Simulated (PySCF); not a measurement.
## Excited-state calculation of BHF (charge +1)

System: BHF (Fluoroborane Ion), charge +1, SMILES [BH+]F.
Method: TDDFT PBE0/def2-SVPD, vertical, gas phase, core orbitals frozen in the response (PySCF 2.14.0).

The geometry comes from this level: PBE0-D3(BJ)/def2-SVP.

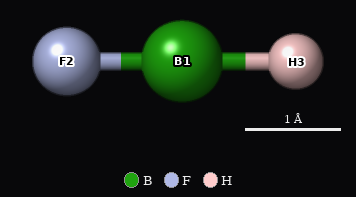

The input geometry (ball-and-stick view, seen on its broad side; atoms are numbered from 1 in the order of the input). Bond lengths as drawn: B–F 1.21 Å and B–H 1.19 Å.

Summary:

```json
{"quantity": "outcome", "value": "converged"}
{"quantity": "total energy", "value": "−124.727261 hartree"}
{"quantity": "HOMO", "value": "−22.14 eV"}
{"quantity": "LUMO", "value": "−9.56 eV"}
{"quantity": "mean polarisability", "value": "9.95 a.u."}
{"quantity": "lowest excitation", "value": "11.01 eV"}
{"quantity": "hardware", "value": "1 CPU thread, shared host"}
{"quantity": "wall time", "value": "2.1 s"}
{"quantity": "peak memory", "value": "0.27 GiB"}
```

Input file:
```
{"job": {"kind": "uv", "xc": "PBE0", "basis": "def2-SVPD", "dynamic": true, "nstates": 6, "ntriplets": 0}, "charge": 1, "multiplicity": 1}
B      0.056080    -0.209231    -0.181857
F      1.255082    -0.044070    -0.278462
H     -1.123366    -0.370410    -0.090185
```

The first line tells a small driver script what to run in PySCF; the rest is the geometry in Å.

Launched with:
```bash
OMP_NUM_THREADS=1 python <driver script> task.json out
```

The program's output:
```
coarse grid: 2792 points
cycle   1  E = -124.6686008083  dE =  4.837e-01  |g| = 3.820e-01  |ddm| = 2.016e+00
cycle   2  E = -124.6428598297  dE =  2.574e-02  |g| = 6.081e-01  |ddm| = 1.047e+00
cycle   3  E = -124.7066707217  dE = -6.381e-02  |g| = 7.011e-02  |ddm| = 4.720e-01
cycle   4  E = -124.7074455332  dE = -7.748e-04  |g| = 4.995e-03  |ddm| = 1.118e-01
cycle   5  E = -124.7074499857  dE = -4.453e-06  |g| = 7.022e-04  |ddm| = 6.923e-03
final grid: 28184 points
cycle   6  E = -124.7272601947  dE = -2.547e-05  |g| = 2.378e-03  |ddm| = 2.456e-02
cycle   7  E = -124.7272593489  dE =  8.459e-07  |g| = 3.570e-03  |ddm| = 4.200e-03
cycle   8  E = -124.7272613864  dE = -2.038e-06  |g| = 1.883e-04  |ddm| = 2.270e-03
cycle   9  E = -124.7272613936  dE = -7.233e-09  |g| = 5.907e-05  |ddm| = 2.234e-04
cycle  10  E = -124.7272613942  dE = -5.988e-10  |g| = 2.855e-06  |ddm| = 6.918e-05
```

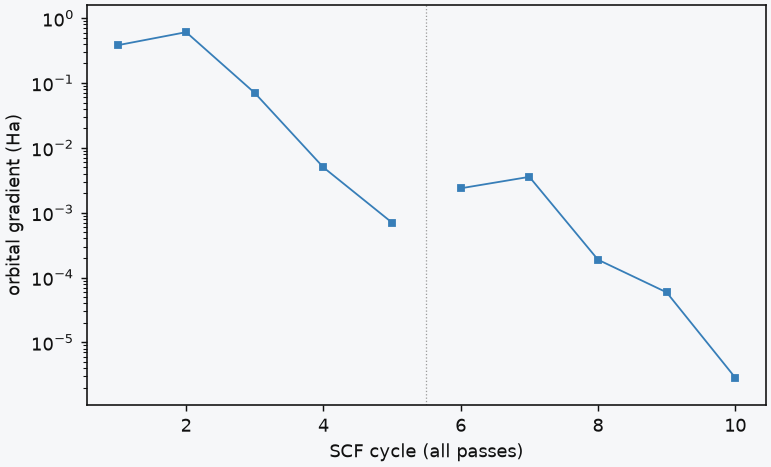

Convergence of the self-consistent field: orbital gradient against the SCF cycle. The dotted line marks the change from a coarse to the final integration grid. The first 5 cycles use a coarse grid, the final grid takes over at cycle 6, and the field converges after 10 cycles in all.

```
converged SCF energy = -124.7272613942

Static polarisability (au): isotropic 9.952, principal 8.684 8.684 12.487

Singlet excitations
state   eV       nm        f      main configurations
  1  11.0054    112.7   0.13781   H->L 0.94
  2  11.0054    112.7   0.13781   H->L+1 0.94
  3  11.4739    108.1   0.00000   H-1->L 0.46, H-2->L+1 0.46
  4  11.6302    106.6   0.00000   H-2->L 0.42, H-1->L+1 0.42
  5  11.6302    106.6   0.00000   H-2->L+1 0.42, H-1->L 0.42
  6  14.0418     88.3   0.01887   H-1->L+1 0.30, H-2->L 0.30, H->L+2 0.27
```

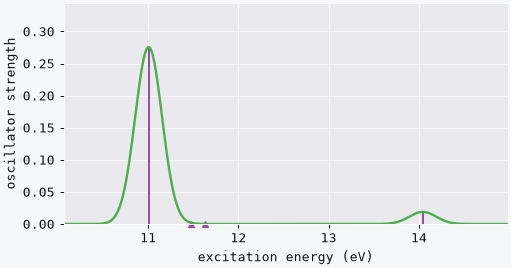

Computed excitations as sticks (degenerate states added up, dark ones marked on the axis), with a Gaussian envelope of 0.35 eV full width at half maximum, scaled to the tallest. Of the 6 states the lowest lies at 11.01 eV (f = 0.138); the strongest line is at 11.01 eV, or 113 nm (f = 0.276, summed over 2 states that lie within 0.004 eV).

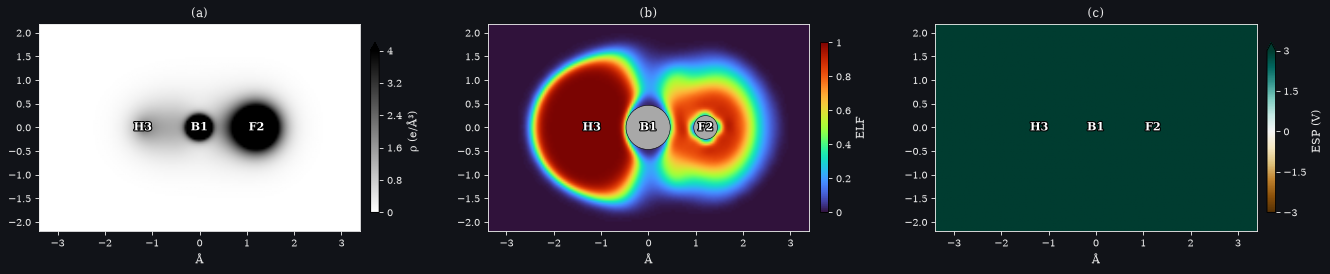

(a) total electron density; (b) ELF; (c) electrostatic potential on a plane that holds the molecular axis. Grey discs, where drawn, cover atomic cores. B–F (1.21 Å): ρ at the midpoint is about 3 e/Å³; the ELF peaks at about 0.90 between the atoms, which marks a shared but strongly polarised pair. The potential has no marked negative region in this plane.

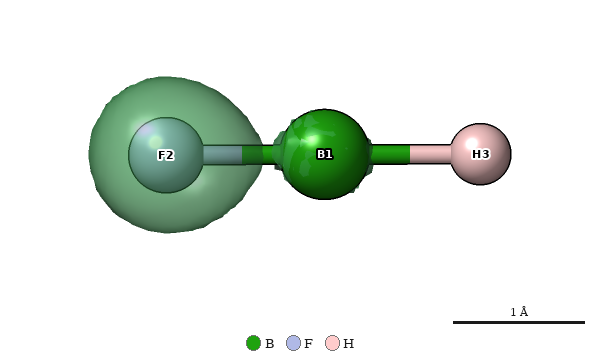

Isosurface of the total electron density at 2 e/Å³ (green), seen from the side. At this value the surface falls into two separate pieces. It is pinched off along the B–H (1.19 Å) contacts. On the grid the lowest density along these lines, outside the cores, is 2.4 e/Å³ (B–F, 1.21 Å) and 1.3 e/Å³ (B–H, 1.19 Å).

Hardware used: one thread of AMD EPYC. The machine was shared with other jobs.
